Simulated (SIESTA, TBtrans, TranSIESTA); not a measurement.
# 11 atomic layers of AlAs(001), As-terminated, between Au(100) leads (relaxed at zero bias, lead layers held): electron transport, part 3 of 4

A study of how the conductance of 11 atomic layers of AlAs(001), As-terminated, between Au(100) leads (relaxed at zero bias, lead layers held) changes with the level of theory. The current runs along the third cell vector; the first and last atoms are layers of the leads.

SIESTA 5.4.2, TranSIESTA 5.4.2 and TBtrans 5.4.2; PBE, numerical atomic orbitals (DZP), PseudoDojo norm-conserving files converted to PSML; other levels are named step by step (the session's first sound run).

So far, conductance (G₀): step 5 (transmission at zero bias) 0.00716. Also open channels of the lead: step 5 1.92.

**6. Self-consistent junction, 0 V, case periodic cell**

This step: PBE, numerical atomic orbitals (DZP), PseudoDojo norm-conserving files converted to PSML; periodic run of the junction (SIESTA 5.4.2).

Changed here: periodic cell. A periodic run needs no contour and no self-energies in its cycle; at zero bias it agrees with the open one where the leads screen well.

Contents of DEV.fdf:

```
SystemLabel DEV
NumberOfAtoms 37
NumberOfSpecies 3
%block ChemicalSpeciesLabel
  1 79 Au
  2 33 As
  3 13 Al
%endblock ChemicalSpeciesLabel
LatticeConstant 1.0 Ang
%block LatticeVectors
  4.170000 0.000000 0.000000
  0.000000 4.170000 0.000000
  0.000000 0.000000 42.174682
%endblock LatticeVectors
AtomicCoordinatesFormat Ang
%block AtomicCoordinatesAndAtomicSpecies
  0.000000 0.000000 1.042500 1
  2.085000 2.085000 1.042500 1
  2.085000 0.000000 3.127500 1
  0.000000 2.085000 3.127500 1
  0.000000 0.000000 5.212500 1
  2.085000 2.085000 5.212500 1
  2.085000 0.000000 7.297500 1
  0.000000 2.085000 7.297500 1
  0.000000 -0.000000 9.343906 1
  2.085000 2.085000 9.319956 1
  2.085000 0.000000 11.274620 1
  -0.000000 2.085000 11.517884 1
  0.000000 0.000000 13.143122 2
  2.085000 -0.000000 14.498365 3
  2.085000 2.085000 15.873513 2
  -0.000000 2.085000 17.262266 3
  -0.000000 0.000000 18.650981 2
  2.085000 0.000000 20.044933 3
  2.085000 2.085000 21.438688 2
  -0.000000 2.085000 22.827768 3
  0.000000 -0.000000 24.216376 2
  2.085000 0.000000 25.591867 3
  2.085000 2.085000 26.948639 2
  2.085000 0.000000 28.822918 1
  0.000000 2.085000 28.575672 1
  -0.000000 0.000000 30.782267 1
  2.085000 2.085000 30.759977 1
  2.085000 0.000000 32.820128 1
  0.000000 2.085000 32.825205 1
  0.000000 0.000000 34.877182 1
  2.085000 2.085000 34.877182 1
  2.085000 0.000000 36.962182 1
  0.000000 2.085000 36.962182 1
  0.000000 0.000000 39.047182 1
  2.085000 2.085000 39.047182 1
  2.085000 0.000000 41.132182 1
  0.000000 2.085000 41.132182 1
%endblock AtomicCoordinatesAndAtomicSpecies
XC.Functional GGA
XC.Authors PBE
PAO.BasisSize DZP
PAO.EnergyShift 0.01 Ry
PAO.SplitNorm 0.15
Mesh.Cutoff 300 Ry
ElectronicTemperature 300 K
Spin non-polarized
MaxSCFIterations 200
SCF.MustConverge true
SCF.DM.Tolerance 0.0001
SCF.H.Tolerance 0.001 eV
SCF.Mixer.Method Pulay
SCF.Mixer.Weight 0.05
SCF.Mixer.History 10
WriteMullikenPop 1
%block kgrid.MonkhorstPack
  6 0 0 0.0
  0 6 0 0.0
  0 0 2 0.0
%endblock kgrid.MonkhorstPack
%block TS.Elecs
  Left
  Right
%endblock TS.Elecs
%block TS.Elec.Left
  HS ELEC.TSHS
  DM-init bulk
  chemical-potential Left
  semi-inf-direction -A3
  electrode-position 1
  bulk true
  Eta 0.0001 eV
  Out-of-core true
  tbt.Out-of-core false
%endblock TS.Elec.Left
%block TS.Elec.Right
  HS ELEC.TSHS
  DM-init bulk
  chemical-potential Right
  semi-inf-direction +A3
  electrode-position end -1
  bulk true
  Eta 0.0001 eV
  Out-of-core true
  tbt.Out-of-core false
%endblock TS.Elec.Right
%block TS.ChemPots
  Left
  Right
%endblock TS.ChemPots
%block TS.ChemPot.Left
  mu V/2
  contour.eq
    begin
      C-Left
      T-Left
    end
%endblock TS.ChemPot.Left
%block TS.Contour.C-Left
  part circle
  from -130.0 eV + V/2 to -10 kT + V/2
  points 40
  method g-legendre
%endblock TS.Contour.C-Left
%block TS.Contour.T-Left
  part tail
  from prev to inf
  points 10
  method g-fermi
%endblock TS.Contour.T-Left
%block TS.ChemPot.Right
  mu -V/2
  contour.eq
    begin
      C-Right
      T-Right
    end
%endblock TS.ChemPot.Right
%block TS.Contour.C-Right
  part circle
  from -130.0 eV - V/2 to -10 kT - V/2
  points 40
  method g-legendre
%endblock TS.Contour.C-Right
%block TS.Contour.T-Right
  part tail
  from prev to inf
  points 10
  method g-fermi
%endblock TS.Contour.T-Right
TS.Elecs.Neglect.Principal true
TS.Contours.Eq.Pole 2.5 eV
%block TS.Contours.nEq
  neq
%endblock TS.Contours.nEq
%block TS.Contour.nEq.neq
  part line
  from -|V|/2 - 5 kT to |V|/2 + 5 kT
  delta 0.02 eV
  method mid-rule
%endblock TS.Contour.nEq.neq
Diag.ParallelOverK true
SaveElectrostaticPotential true
DM.UseSaveDM true
SolutionMethod diagon
TS.HS.Save true
```

On the command line:

```bash
$ OMP_NUM_THREADS=1 mpirun -n 4 siesta DEV.fdf > periodic.scf0.out
```

The log of the run:

```text
[...]
initatomlists: Number of atoms, orbitals, and projectors:     37   667   848
siesta: k-grid: Number of k-points = 46
Attempting to read DM from file... Failed...
InitMesh: MESH = 48 x 48 x 450 = 1036800
[...]
iscf     Eharris(eV)        E_KS(eV)     FreeEng(eV)     dDmax    Ef(eV) dHmax(eV)
[...]
scf:   24  -122446.644664  -122446.644662  -122446.672686  0.000126 -2.366975  0.001495
   scf:   25  -122446.644667  -122446.644664  -122446.672687  0.000110 -2.367056  0.001190
   scf:   26  -122446.644670  -122446.644667  -122446.672688  0.000136 -2.367140  0.000550
   scf:   27  -122446.644667  -122446.644667  -122446.672688  0.000018 -2.367170  0.000537
[...]
SCF Convergence by DM+H criterion
max |DM_out - DM_in|         :     0.0000177029
max |H_out - H_in|      (eV) :     0.0005365356
SCF cycle converged after 27 iterations
siesta:         Total = -122446.644667
siesta:         Fermi =      -2.367170
Job completed
```

Run time: 5.9 min. Hardware: 4 MPI ranks of Arm Neoverse V2, shared host; peak memory 1.5 GiB.

Counted from each run's Fermi level, the end layer's on-site energies lie 0.010 eV from those of the bulk electrode, a small step on average.

**7. Transmission at zero bias, case periodic cell**

This step: PBE, numerical atomic orbitals (DZP), PseudoDojo norm-conserving files converted to PSML; Hamiltonian of the periodic cell between leads' self-energies (TBtrans 5.4.2).

Contents of TBT.fdf:

```
TS.Voltage 0 eV
TBT.HS DEV.TSHS
%block TBT.k
  12 0 0 0.0
  0 12 0 0.0
  0 0 1 0.0
%endblock TBT.k
%block TBT.Contour.line
  from -0.62 eV to 0.62 eV
  delta 0.04 eV
  method mid-rule
%endblock TBT.Contour.line
TBT.T.Bulk true
TBT.DOS.Gf true
TBT.T.Eig 0
TBT.Elecs.Eta 0.0001 eV
%include DEV.fdf
```

On the command line:

```bash
$ OMP_NUM_THREADS=1 mpirun -n 4 tbtrans TBT.fdf > periodic.tbt0.out
```

The log of the run:

```text
[set-up: chosen lines alone; mixer, timer, moment and ruler lines and repeats of a warning are left out throughout]
                           *  WELCOME TO TBtrans  *
reinit: Reading from file TBT.fdf
reinit: System Label: DEV
tbt: Number of transport k-points = 74
tbt: Electronic temperature (reference)             =  300.0000 K
tbt: No applied bias
tbt:           >> Electrodes <<
tbt: >> Left
tbt:   Chemical shift                               =    0.000000 eV
tbt:   Electronic temperature                       =  300.000000 K
[...]
tbt:   Electronic temperature                       =  300.000000 K
tbt:   Electrode self-energy imaginary Eta          =  0.1000E-03 eV
ts:              >> TBtrans contour <<
 Left principal cell is perfect!
 Right principal cell is perfect!
Region (21): [A]-device
  [ 9 -- 29 ]
  [ 1 -- 8 ]
  [ 9 -- 14 ]
  [ 30 -- 37 ]
  [ 24 -- 29 ]
Region (5): [TRI] device region
tbt: [memory] sum of electrode and sparse: 11.755 MB
tbt: Estimated file size of DEV.TBT.nc: 5.872 MB
[...]
Currents (ensure entire Fermi function window):
Left -> Right, V [V] / I [A]:  0.00000     V /  0.00000     A
Left -> Right, V [V] / P [W]:  0.00000     V /  0.00000     W
```

It took 3.2 min on 4 MPI ranks; peak memory 0.23 GiB.

One spin. Transmission against energy, zero at the Fermi level:

| energy (eV) | transmission |
| --- | --- |
| -0.600 | 0.0100 |
| -0.520 | 0.00864 |
| -0.400 | 0.0232 |
| -0.360 | 0.0288 |
| -0.320 | 0.0241 |
| -0.240 | 0.0249 |
| -0.200 | 0.0282 |
| -0.120 | 0.00738 |
| -0.040 | 0.00818 |
| 0.000 | 0.00673 |
| 0.040 | 0.00642 |
| 0.120 | 0.0104 |
| 0.240 | 0.0108 |
| 0.320 | 0.0142 |
| 0.400 | 0.0102 |
| 0.520 | 0.0113 |
| 0.600 | 0.0140 |

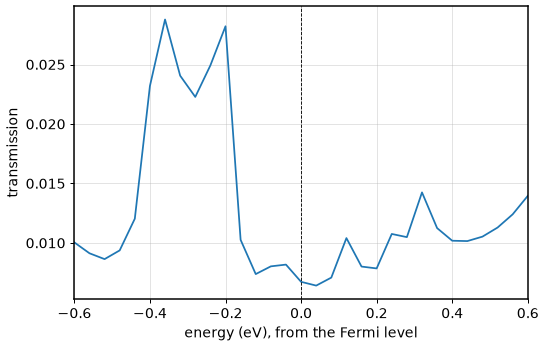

Transmission, plotted against energy.

The conductance is 0.00721 G0, 0.73 % over that of the case PBE, DZP. Per area that is a resistance of 0.311 Ω µm².

**8. The junction at zero bias, case basis SZP, periodic cell**

This step: PBE, numerical atomic orbitals (SZP), PseudoDojo norm-conserving files converted to PSML; periodic run of the junction (SIESTA 5.4.2).

Changed here: basis SZP, periodic cell. A smaller basis is cheaper as a rule and a larger one more complete; the conductance shows what that is worth. The electrode was run again at this level first.

DEV.fdf: that of step 6 with these lines changed.

```diff
@@ -56,3 +56,3 @@
 XC.Authors PBE
-PAO.BasisSize DZP
+PAO.BasisSize SZP
 PAO.EnergyShift 0.01 Ry
```

On the command line:

```bash
$ OMP_NUM_THREADS=1 mpirun -n 4 siesta DEV.fdf > szp.scf0.out
```

The log of the run:

```text
[...]
initatomlists: Number of atoms, orbitals, and projectors:     37   467   848
siesta: k-grid: Number of k-points = 46
Attempting to read DM from file... Failed...
InitMesh: MESH = 48 x 48 x 450 = 1036800
[...]
iscf     Eharris(eV)        E_KS(eV)     FreeEng(eV)     dDmax    Ef(eV) dHmax(eV)
[...]
scf:   24  -122431.267871  -122431.267879  -122431.295004  0.000074 -2.366294  0.003358
   scf:   25  -122431.267873  -122431.267876  -122431.295005  0.000027 -2.366201  0.003191
   scf:   26  -122431.267874  -122431.267875  -122431.295006  0.000032 -2.366324  0.001149
   scf:   27  -122431.267874  -122431.267875  -122431.295006  0.000019 -2.366346  0.000975
[...]
SCF Convergence by DM+H criterion
max |DM_out - DM_in|         :     0.0000187882
max |H_out - H_in|      (eV) :     0.0009754840
SCF cycle converged after 27 iterations
siesta:         Total = -122431.267875
siesta:         Fermi =      -2.366346
Job completed
```

Run time: 2.6 min. Hardware: 4 MPI ranks; peak memory 1.3 GiB.

Counted from each run's Fermi level, the end layer's on-site energies lie 0.012 eV from those of the bulk electrode, a small step on average. The largest force on an atom between the electrode layers is 0.67 eV/Å.

**9. Transmission at zero bias, case basis SZP, periodic cell**

This step: PBE, numerical atomic orbitals (SZP), PseudoDojo norm-conserving files converted to PSML; Hamiltonian of the periodic cell between leads' self-energies (TBtrans 5.4.2).

TBT.fdf is that of step 7.

On the command line:

```bash
$ OMP_NUM_THREADS=1 mpirun -n 4 tbtrans TBT.fdf > szp.tbt0.out
```

The log of the run:

```text
[set-up: chosen lines alone; mixer, timer, moment and ruler lines and repeats of a warning are left out throughout]
                           *  WELCOME TO TBtrans  *
reinit: Reading from file TBT.fdf
reinit: System Label: DEV
tbt: Number of transport k-points = 74
tbt: Electronic temperature (reference)             =  300.0000 K
tbt: No applied bias
tbt:           >> Electrodes <<
tbt: >> Left
tbt:   Chemical shift                               =    0.000000 eV
tbt:   Electronic temperature                       =  300.000000 K
[...]
tbt:   Electronic temperature                       =  300.000000 K
tbt:   Electrode self-energy imaginary Eta          =  0.1000E-03 eV
ts:              >> TBtrans contour <<
 Left principal cell is perfect!
 Right principal cell is perfect!
Region (21): [A]-device
  [ 9 -- 29 ]
  [ 1 -- 8 ]
  [ 9 -- 14 ]
  [ 30 -- 37 ]
  [ 24 -- 29 ]
Region (4): [TRI] device region
tbt: [memory] sum of electrode and sparse: 7.301 MB
tbt: Estimated file size of DEV.TBT.nc: 4.121 MB
[...]
Currents (ensure entire Fermi function window):
Left -> Right, V [V] / I [A]:  0.00000     V /  0.00000     A
Left -> Right, V [V] / P [W]:  0.00000     V /  0.00000     W
```

The job ended after 68 s (4 MPI ranks; peak memory 0.21 GiB).

One spin. Table of transmission by energy, zero at the Fermi level:

| energy (eV) | transmission |
| --- | --- |
| -0.600 | 0.00846 |
| -0.520 | 0.00830 |
| -0.440 | 0.0138 |
| -0.400 | 0.0337 |
| -0.320 | 0.0229 |
| -0.240 | 0.0347 |
| -0.160 | 0.00722 |
| -0.120 | 0.00638 |
| -0.080 | 0.00887 |
| -0.040 | 0.00616 |
| 0.000 | 0.00571 |
| 0.040 | 0.00568 |
| 0.120 | 0.00747 |
| 0.160 | 0.00643 |
| 0.240 | 0.00822 |
| 0.320 | 0.0112 |
| 0.400 | 0.00828 |
| 0.440 | 0.00847 |
| 0.520 | 0.00922 |
| 0.600 | 0.0109 |

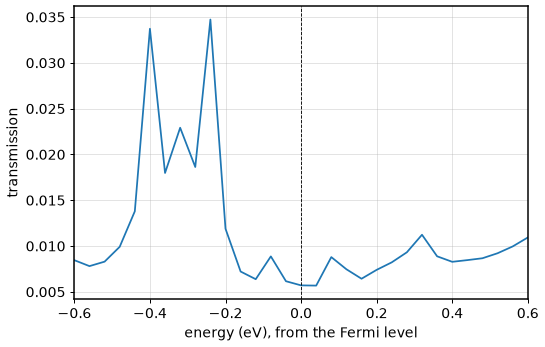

Transmission, plotted against energy.

The conductance is 0.00630 G0, 12 % under that of the case PBE, DZP. That is a thermal mean; T at the Fermi level itself gives 0.00571 G0, and T(E) is not smooth near it. Per area that is a resistance of 0.356 Ω µm².

**10. Self-consistent junction, 0 V, case functional LDA, periodic cell**

This step: LDA, numerical atomic orbitals (DZP), PseudoDojo norm-conserving files converted to PSML; periodic run of the junction (SIESTA 5.4.2).

Changed here: functional LDA, periodic cell. The functional moves the levels of the channel against the Fermi level. The electrode was run again at this level first.

DEV.fdf: that of step 8 with these lines changed.

```diff
@@ -54,5 +54,5 @@
 %endblock AtomicCoordinatesAndAtomicSpecies
-XC.Functional GGA
-XC.Authors PBE
-PAO.BasisSize SZP
+XC.Functional LDA
+XC.Authors PW92
+PAO.BasisSize DZP
 PAO.EnergyShift 0.01 Ry
```

On the command line:

```bash
$ OMP_NUM_THREADS=1 mpirun -n 4 siesta DEV.fdf > lda.scf0.out
```

The log of the run:

```text
[...]
initatomlists: Number of atoms, orbitals, and projectors:     37   667   848
siesta: k-grid: Number of k-points = 46
Attempting to read DM from file... Failed...
InitMesh: MESH = 48 x 48 x 450 = 1036800
[...]
iscf     Eharris(eV)        E_KS(eV)     FreeEng(eV)     dDmax    Ef(eV) dHmax(eV)
[...]
scf:   25  -121978.532777  -121978.532770  -121978.561442  0.000176 -2.730198  0.002635
   scf:   26  -121978.532772  -121978.532771  -121978.561443  0.000039 -2.730217  0.002650
   scf:   27  -121978.532774  -121978.532772  -121978.561443  0.000040 -2.730222  0.001819
   scf:   28  -121978.532775  -121978.532774  -121978.561444  0.000087 -2.730192  0.000538
[...]
SCF Convergence by DM+H criterion
max |DM_out - DM_in|         :     0.0000873838
max |H_out - H_in|      (eV) :     0.0005377099
SCF cycle converged after 28 iterations
siesta:         Total = -121978.532774
siesta:         Fermi =      -2.730192
Job completed
```

It took 5.8 min on 4 MPI ranks; peak memory 1.5 GiB.

Counted from each run's Fermi level, the end layer's on-site energies lie 0.0100 eV from those of the bulk electrode, a small step on average. The largest force on an atom between the electrode layers is 0.42 eV/Å.

**11. Transmission at zero bias, case functional LDA, periodic cell**

This step: LDA, numerical atomic orbitals (DZP), PseudoDojo norm-conserving files converted to PSML; Hamiltonian of the periodic cell between leads' self-energies (TBtrans 5.4.2).

TBT.fdf is that of step 9.

On the command line:

```bash
$ OMP_NUM_THREADS=1 mpirun -n 4 tbtrans TBT.fdf > lda.tbt0.out
```

The log of the run:

```text
[set-up: chosen lines alone; mixer, timer, moment and ruler lines and repeats of a warning are left out throughout]
                           *  WELCOME TO TBtrans  *
reinit: Reading from file TBT.fdf
reinit: System Label: DEV
tbt: Number of transport k-points = 74
tbt: Electronic temperature (reference)             =  300.0000 K
tbt: No applied bias
tbt:           >> Electrodes <<
tbt: >> Left
tbt:   Chemical shift                               =    0.000000 eV
tbt:   Electronic temperature                       =  300.000000 K
[...]
tbt:   Chemical shift                               =    0.000000 eV
tbt:   Electronic temperature                       =  300.000000 K
tbt:   Electrode self-energy imaginary Eta          =  0.1000E-03 eV
ts:              >> TBtrans contour <<
 Left principal cell is perfect!
 Right principal cell is perfect!
Region (21): [A]-device
  [ 9 -- 29 ]
  [ 1 -- 8 ]
  [ 9 -- 14 ]
  [ 30 -- 37 ]
Region (5): [TRI] device region
tbt: [memory] sum of electrode and sparse: 11.687 MB
tbt: Estimated file size of DEV.TBT.nc: 5.872 MB
[...]
Currents (ensure entire Fermi function window):
Left -> Right, V [V] / I [A]:  0.00000     V /  0.00000     A
Left -> Right, V [V] / P [W]:  0.00000     V /  0.00000     W
```

Elapsed: 3.2 min, on 4 MPI ranks; peak memory 0.22 GiB.

One spin. The transmission by energy, zero at the Fermi level:

| energy (eV) | transmission |
| --- | --- |
| -0.600 | 0.0122 |
| -0.480 | 0.0106 |
| -0.360 | 0.0358 |
| -0.320 | 0.0211 |
| -0.280 | 0.0275 |
| -0.200 | 0.0370 |
| -0.080 | 0.00884 |
| -0.040 | 0.0132 |
| 0.000 | 0.00909 |
| 0.080 | 0.00833 |
| 0.200 | 0.0100 |
| 0.320 | 0.0187 |
| 0.480 | 0.0147 |
| 0.600 | 0.0213 |

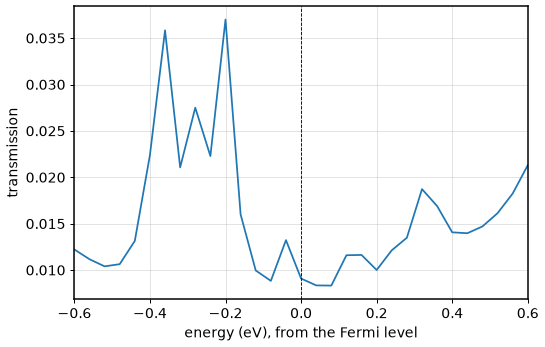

Transmission, plotted against energy.

The conductance is 0.00984 G0, 37 % over that of the case PBE, DZP. Per area that is a resistance of 0.228 Ω µm².

**12. The junction at zero bias**

This step: PBE, numerical atomic orbitals (DZP), PseudoDojo norm-conserving files converted to PSML; periodic run of the junction (SIESTA 5.4.2).

 The transverse mesh named in this case acts in the transmission step alone.

DEV.fdf: that of step 10 with these lines changed.

```diff
@@ -54,4 +54,4 @@
 %endblock AtomicCoordinatesAndAtomicSpecies
-XC.Functional LDA
-XC.Authors PW92
+XC.Functional GGA
+XC.Authors PBE
 PAO.BasisSize DZP
```

On the command line:

```bash
$ OMP_NUM_THREADS=1 mpirun -n 4 siesta DEV.fdf > dense.scf0.out
```

The log of the run:

```text
[...]
initatomlists: Number of atoms, orbitals, and projectors:     37   667   848
siesta: k-grid: Number of k-points = 46
Attempting to read DM from file... Failed...
InitMesh: MESH = 48 x 48 x 450 = 1036800
[...]
iscf     Eharris(eV)        E_KS(eV)     FreeEng(eV)     dDmax    Ef(eV) dHmax(eV)
[...]
scf:   24  -122446.644664  -122446.644662  -122446.672686  0.000126 -2.366975  0.001495
   scf:   25  -122446.644667  -122446.644664  -122446.672687  0.000110 -2.367056  0.001190
   scf:   26  -122446.644670  -122446.644667  -122446.672688  0.000136 -2.367140  0.000550
   scf:   27  -122446.644667  -122446.644667  -122446.672688  0.000018 -2.367170  0.000537
[...]
SCF Convergence by DM+H criterion
max |DM_out - DM_in|         :     0.0000177029
max |H_out - H_in|      (eV) :     0.0005365356
SCF cycle converged after 27 iterations
siesta:         Total = -122446.644667
siesta:         Fermi =      -2.367170
Job completed
```

The job ended after 5.8 min (4 MPI ranks; peak memory 1.5 GiB).

Counted from each run's Fermi level, the end layer's on-site energies lie 0.010 eV from those of the bulk electrode, a small step on average.

(Continued in part 4 of 4.)

[Logs are printed without paths, hosts, clocks, repeated set-up lines and the standing remarks that a program may print on its own settings, such as how far it seeks lower states.]

[Hosts, paths, dates, database ids (printed as entryN), source tags and the programs' standing remarks are cut or masked in the printed files.]

[The hand estimate by Mott's formula is printed only where it lies within 25 % of the full integral.]
